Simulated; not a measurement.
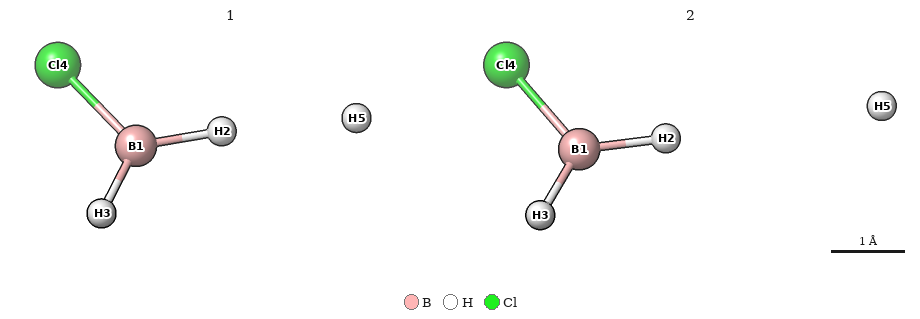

Two geometries of BH3Cl (multiplicity 2), drawn at one scale. One is the start of a relaxation, the other its converged end. Style: ball-and-stick. Shown at a tilt.

Level of theory: UKS PBE0-D4/def2-SVP. Set-up: collinear spin; force threshold 0.03 eV/Å; at most 50 steps.

Which geometry has the lower energy?

Structure 2 is the relaxed one. The run was meant to prepare an end point of a later path (reaction) calculation, from a guessed geometry; whether the relaxed structure still is that end point isn't judged here. Over 7 geometry steps the energy falls by 0.055 eV. Largest force component: 0.26 eV/Å at the start, 0.018 eV/Å at the end. The largest move after the best rigid fit is that of H5, 0.92 Å. By element the largest moves are H 0.92 Å, B 0.24 Å, Cl 0.16 Å. Cost: 6 s on 1 thread of Intel(R) Xeon(R) 6975P-C (Granite Rapids) (shared host), peak memory 0.13 GiB.
